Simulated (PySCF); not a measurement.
# C4H10S2Si (SMILES [SiH3]C[C@H]1CSCS1): what the fields show

The calculation's input:

```
{"job": {"kind": "nmr", "xc": "B3LYP", "basis": "pcSseg-1", "solvent": "water", "every": 2, "pop": false}, "charge": 0, "multiplicity": 1}
Si    -2.286087     1.137432     0.669124
C     -1.144517     0.090350    -0.446756
C     -0.009997    -0.584137     0.305683
C      0.835674    -1.459746    -0.625961
S      2.612182    -1.341845    -0.256228
C      2.479917     0.433022     0.045882
S      1.062880     0.653339     1.152275
H     -3.438089     1.512065    -0.151953
H     -2.712880     0.306131     1.794717
H     -1.581521     2.326774     1.135693
H     -0.724690     0.717970    -1.236264
H     -1.730338    -0.687168    -0.943951
H     -0.412212    -1.188127     1.123198
H      0.560524    -2.509497    -0.545648
H      0.704395    -1.135294    -1.661105
H      2.317984     0.963507    -0.892014
H      3.376132     0.787894     0.545314
```

Command:

```sh
OMP_NUM_THREADS=1 python ens_run.py task.json out
```

Geometry: GFN2-xTB, coordinate held.

Method: PySCF, B3LYP/pcSseg-1, SCF density, in a water solvent model, non-relativistic.

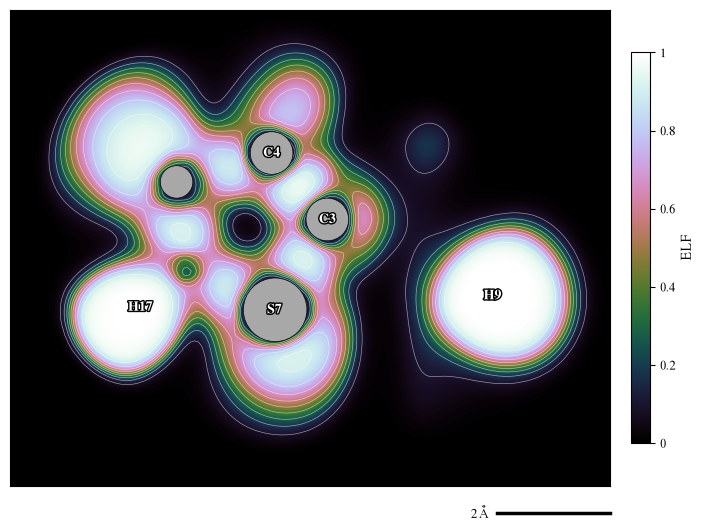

Figure 1. ELF on the plane of atoms C4, C3 and S7. Grey discs cover the atomic cores.

Question: Read the bonding off the picture.

Answer:
- The plane passes through C, S and H nuclei.
- C–C (1.53 Å): the ELF peaks at about 0.95 between the atoms (localised, covalent bonding).
- The ELF also peaks beside S7 and S5, away from the bonds: lone-pair regions.

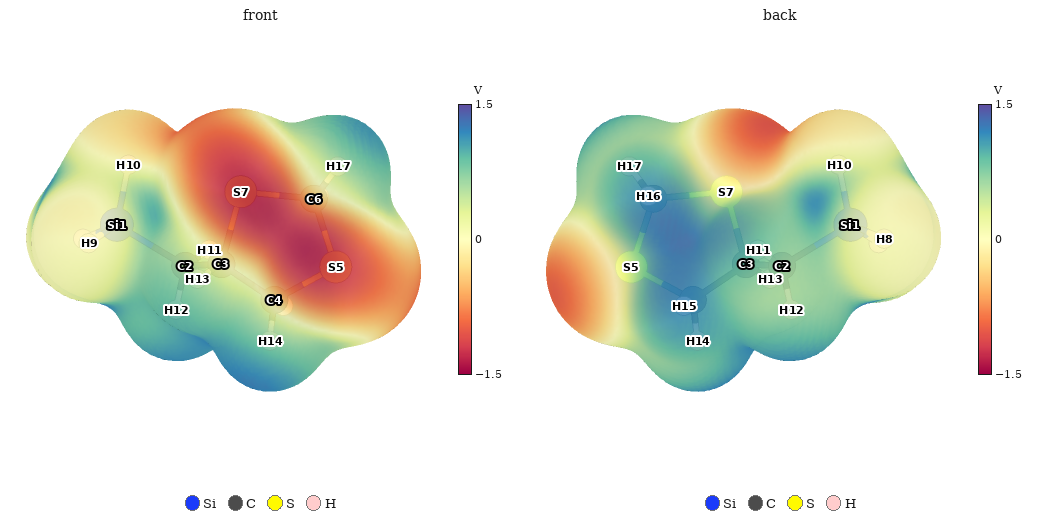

Figure 2. The electrostatic potential painted on the density surface at 0.002 e/bohr³, seen from the front and from behind; red is negative and blue positive.

Question: Where is the surface potential most negative and most positive?

Answer: The most negative region (about −1.3 V) lies over S5 and S7, the most positive (about +1.2 V) over the C, H and Si atoms.

The B3LYP/pcSseg-1 NMR shielding run behind this (17 atoms in its input) took 36 s of wall time on one thread of Arm Neoverse V1, with a peak memory of 0.95 GiB. The host was shared, so the time is rough.
